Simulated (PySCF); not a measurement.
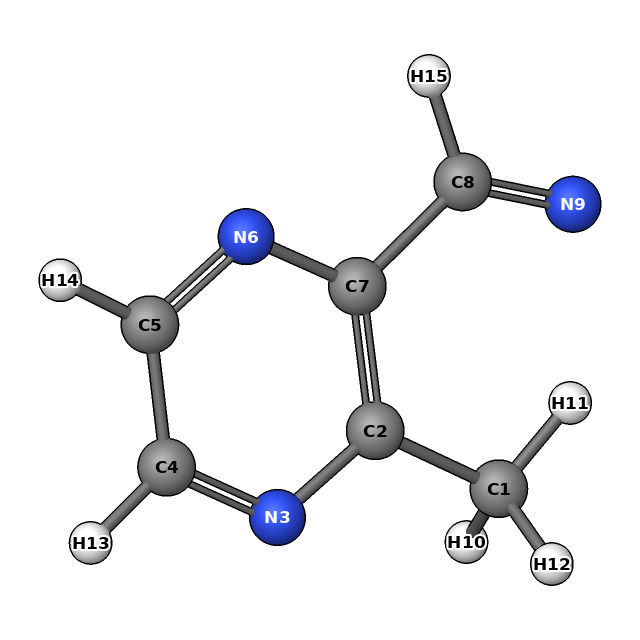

The questions are on Mulliken spin populations. State: neutral, doublet. The geometry was computed by an optimisation with GFN2-xTB. No frequency run is at hand to confirm it as a minimum. Properties computed with UKS B3LYP, pcH-1 on C H N, non-relativistic (PySCF 2.14.0).

### Which atom carries the largest spin population?

N9 (0.93 e).

### Which atom has the lowest spin population?

C8 (−0.16 e); a negative value comes from spin polarisation.

List the Mulliken spin populations.

| atom | value (e) |
| --- | --- |
| C1 | 0.05 |
| C2 | −0.02 |
| N3 | 0.01 |
| C4 | −0.02 |
| C5 | 0.01 |
| N6 | −0.01 |
| C7 | 0.10 |
| C8 | −0.16 |
| N9 | 0.93 |
| H10 | 0.00 |
| H11 | −0.01 |
| H12 | 0.00 |
| H13 | 0.00 |
| H14 | 0.00 |
| H15 | 0.12 |

Mulliken values depend strongly on the basis set.

Time and hardware: the PySCF run behind this (15 atoms in its input) took 72 s of wall time on one thread of Arm Neoverse V2, with a peak memory of 0.98 GiB. The host was shared with other jobs.
